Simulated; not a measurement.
```xyz
7
charge 0, multiplicity 1
Al    1.4118   -1.3539    0.7667
Al    0.9769    1.1057    0.5508
S    -1.0679   -0.1041   -0.3905
H    -1.1653   -0.1652   -1.7342
H    -2.0968    0.7693   -0.2970
H     1.2951    2.0664   -0.7011
H     1.0123   -2.3250    1.9943
```

Describe the molecule in this file.

The molecule is Al₂H₄S. The point group is C1. Coordination: 1 Al bent; 1 Al trigonal pyramidal; 1 S trigonal pyramidal.

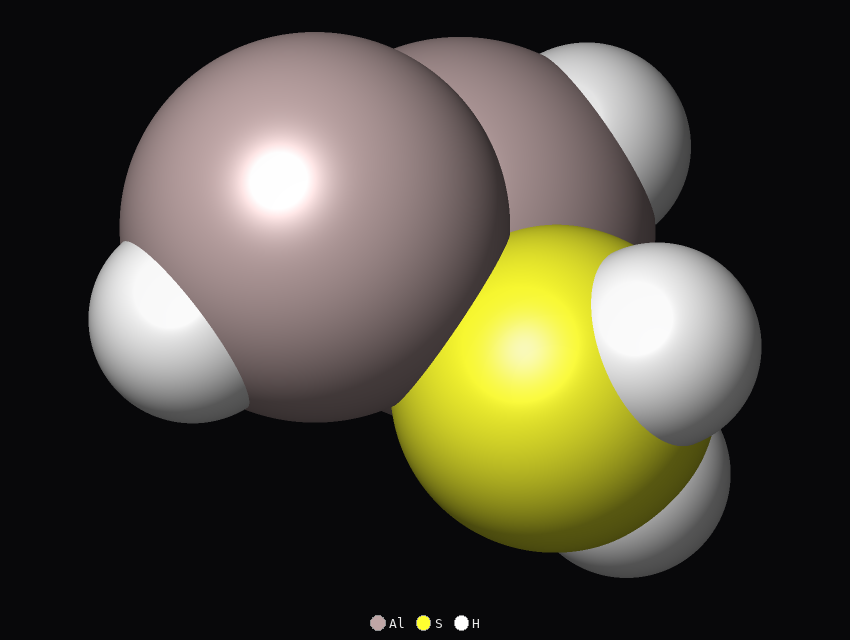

The picture comes from a calculation with the program.

Cost: the wB97M-V/def2-TZVPP run behind this (7 atoms in its input) took 13 s of wall time on 2 threads of Intel Xeon Platinum 8175M. The host was shared, so the time is rough. The program was a development build.
